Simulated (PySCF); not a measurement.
# One shape, several levels: CsNa (NaCs)

We compute a comparison of 6 runs (B2PLYP/def2-TZVPPD, B3LYP/def2-TZVPPD, M06-L/def2-TZVPPD, PBE/def2-TZVPPD, TPSS/def2-TZVPPD, CCSD(T)/def2-TZVPPD) of CsNa (NaCs). 

The results are computed with PySCF 2.14.0.

3 further runs of the same task are left out: 3 set aside as unsound or not needed.

## 1. The molecule

CsNa has 2 atoms, charge 0, and is taken as a singlet. SMILES: `[Na][Cs]`. The Na1–Cs2 distance was set to 5.079 Å, away from the relaxed value.

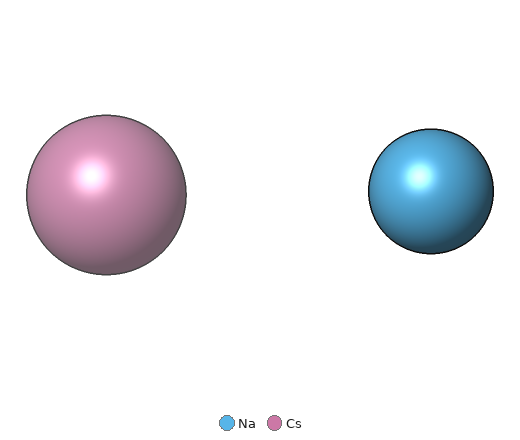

The structure, seen from a chosen angle (sodium blue, caesium pink).

## 2. A single-point energy at B2PLYP/def2-TZVPPD (core potential) (run 1)

input.py reads:

```python
from pyscf import gto, dft, mp

mol = gto.Mole()
mol.atom = '''
Na     0.000000     0.000000    -3.199646
Cs     0.000000     0.000000     6.399217
'''
mol.max_memory = 1860
mol.basis = 'def2-tzvppd'
mol.ecp = {'Cs': 'def2-svp'}
mol.verbose = 3
mol.charge = 0
mol.unit = 'bohr'
mol.spin = 0
mol.build()

mf = dft.RKS(mol)
mf.xc = '0.53*HF + 0.47*B88, 0.73*LYP'
mf.grids.level = 5
mf.conv_tol = 1e-10
mf.kernel()
if not mf.converged:
    mf = mf.newton().run(mf.mo_coeff, mf.mo_occ)

pt = mp.MP2(mf, frozen=1).run()
e_final = mf.e_tot + 0.27 * pt.e_corr
print('PT2 part  %.8f' % (0.27 * pt.e_corr))
print('E(%s) = %.9f' % ('B2PLYP', e_final))
```

Command:

```sh
$ OMP_NUM_THREADS=1 python input.py
```

What it wrote:

```text
converged SCF energy = -182.188057594089
E(RMP2) = -182.565100675828  E_corr = -0.377043081739251
E(SCS-RMP2) = -182.556226457003  E_corr = -0.368168862913923
PT2 part  -0.10180163
E(B2PLYP) = -182.289859226
```

It took 5.1 s on 1 thread of Arm Neoverse V1, shared host; peak memory 0.33 GiB.

## 3. A single-point energy at B3LYP/def2-TZVPPD (core potential) (run 2)

input.py reads:

```python
from pyscf import gto, dft

mol = gto.M(
    atom='''
Na       0.000000       0.000000      -1.693180
Cs       0.000000       0.000000       3.386320
''',
    basis='def2-tzvppd',
    charge=0,
    max_memory=1860,
    ecp={'Cs': 'def2-svp'},
    verbose=3,
    spin=0,
)

mf = dft.RKS(mol)
mf.xc = 'b3lyp'
mf.conv_tol = 1e-10
mf.grids.level = 5
mf.kernel()
if not mf.converged:
    mf = mf.newton().run(mf.mo_coeff, mf.mo_occ)

etot = mf.e_tot
print(f'total energy: {etot:.8f} hartree')
```

Command:

```sh
$ OMP_NUM_THREADS=1 python input.py
```

What it wrote:

```text
converged SCF energy = -182.452977992877
total energy: -182.45297799 hartree
```

Wall time 8.7 s (1 thread of Arm Neoverse V1, shared host); peak memory 0.33 GiB.

## 4. A single-point energy at M06-L/def2-TZVPPD (core potential) (run 3)

run.py reads:

```python
from pyscf import gto, dft

mol = gto.Mole()
mol.atom = '''
Na     0.000000     0.000000    -3.199646
Cs     0.000000     0.000000     6.399217
'''
mol.verbose = 3
mol.basis = 'def2-tzvppd'
mol.max_memory = 1860
mol.unit = 'bohr'
mol.charge = 0
mol.ecp = {'Cs': 'def2-svp'}
mol.build()

mf = dft.RKS(mol, xc='m06-l')
mf.grids.level = 5
mf.conv_tol = 1e-10
mf.kernel()
if not mf.converged:
    mf = mf.newton().run(mf.mo_coeff, mf.mo_occ)

energy = mf.e_tot
print(f'total energy: {energy:.8f} hartree')
```

Command:

```sh
$ OMP_NUM_THREADS=1 python run.py
```

What it wrote:

```text
converged SCF energy = -182.394462095704
total energy: -182.39446210 hartree
```

Wall time 23 s (1 thread of Arm Neoverse V1, shared host); peak memory 0.37 GiB.

Runs 4 to 5 aren't shown in full; the table further down has their settings and results.

## 5. The energy at CCSD(T)/def2-TZVPPD (core potential) (run 6)

geometry.xyz reads:

```xyz
2

Na     0.000000     0.000000    -1.693180
Cs     0.000000     0.000000     3.386320
```

run.py reads:

```python
from pyscf import gto, scf, cc

mol = gto.M(
    atom='geometry.xyz',
    verbose=4,
    basis='def2-tzvppd',
    max_memory=1860,
    spin=0,
    ecp={'Cs': 'def2-svp'},
)

mf = scf.RHF(mol)
mf.conv_tol = 1e-10
mf.kernel()
if not mf.converged:
    mf = mf.newton().run(mf.mo_coeff, mf.mo_occ)

mycc = cc.CCSD(mf, frozen=1)
mycc.kernel()
e_t = mycc.ccsd_t()
etot = mycc.e_tot + e_t
print(f'total energy: {etot:.8f} hartree')
```

Command:

```sh
$ OMP_NUM_THREADS=1 python run.py
```

What it wrote:

```text
PySCF version 2.14.0

[INPUT] num. atoms = 2
[INPUT] num. electrons = 20
[INPUT] charge = 0
[INPUT] spin (= nelec alpha-beta = 2S) = 0
[INPUT] symmetry False subgroup None
[INPUT] Mole.unit = angstrom
[INPUT] Symbol           X                Y                Z      unit          X                Y                Z       unit  Magmom
[INPUT]  1 Na     0.000000000000   0.000000000000  -1.693180000000 AA    0.000000000000   0.000000000000  -3.199646479591 Bohr   0.0
[INPUT]  2 Cs     0.000000000000   0.000000000000   3.386320000000 AA    0.000000000000   0.000000000000   6.399217370137 Bohr   0.0

nuclear repulsion = 10.3137206183837
number of shells = 26
number of NR pGTOs = 106
number of NR cGTOs = 74
basis = def2-tzvppd
ecp = {'Cs': 'def2-svp'}

[... 39 lines left out ...]
converged SCF energy = -181.697739020654
[... 12 lines left out ...]
Init t2, MP2 energy = -182.016165266381  E_corr(MP2) -0.318426245727557
[... 15 lines left out ...]
CCSD converged
[... 2 lines left out ...]
total energy: -182.04988186 hartree
```

It took 16 s on 1 thread of Arm Neoverse V1, shared host; peak memory 0.29 GiB.

## 6. The series

```
run                                 level  frozen core orbitals  integration grid  energy (Eh)  dipole moment (D) of the reference  HOMO energy (eV)  LUMO energy (eV)  wall time
  1   B2PLYP/def2-TZVPPD (core potential)                     1                 5  -182.289859                                6.17             -2.99             -1.04      5.1 s
  2    B3LYP/def2-TZVPPD (core potential)                     –                 5  -182.452978                                5.09             -2.77             -1.70      8.7 s
  3    M06-L/def2-TZVPPD (core potential)                     –                 5  -182.394462                               10.55             -1.95             -0.95       23 s
  4      PBE/def2-TZVPPD (core potential)                     –                 5  -182.322808                                4.85             -2.48             -1.90      8.1 s
  5     TPSS/def2-TZVPPD (core potential)                     –                 5  -182.451389                                5.80             -2.37             -1.71       29 s
  6  CCSD(T)/def2-TZVPPD (core potential)                     1                 –  -182.049882                                7.69             -3.36             -0.29       16 s
```

## 7. What came out

```
                                         quantity          value
                              run 6: total energy  -182.04988 Eh
      run 6: dipole moment (Hartree–Fock density)         7.69 D
       run 6: HOMO energy (Hartree–Fock orbitals)       -3.36 eV
       run 6: LUMO energy (Hartree–Fock orbitals)       -0.29 eV
     run 6: HOMO–LUMO gap (Hartree–Fock orbitals)        3.07 eV
run 6: correlation energy (1 core orbital frozen)     -352.1 mEh
                            run 6: (T) correction      -8.78 mEh
                             run 6: T1 diagnostic          0.025
```

**Reading.** Over runs 1, 2, 3, 4, 5 the dipole moment (its size) runs from 4.85 D (PBE/def2-TZVPPD) to 10.55 D (M06-L/def2-TZVPPD). Over runs 1, 2, 3, 4, 5 the HOMO–LUMO gap runs from 0.58 eV (PBE/def2-TZVPPD) to 1.94 eV (B2PLYP/def2-TZVPPD). A double hybrid's value is that of its SCF part. Totals of different functionals can't be ranked against each other. All runs together took 91 s, the longest 29 s.
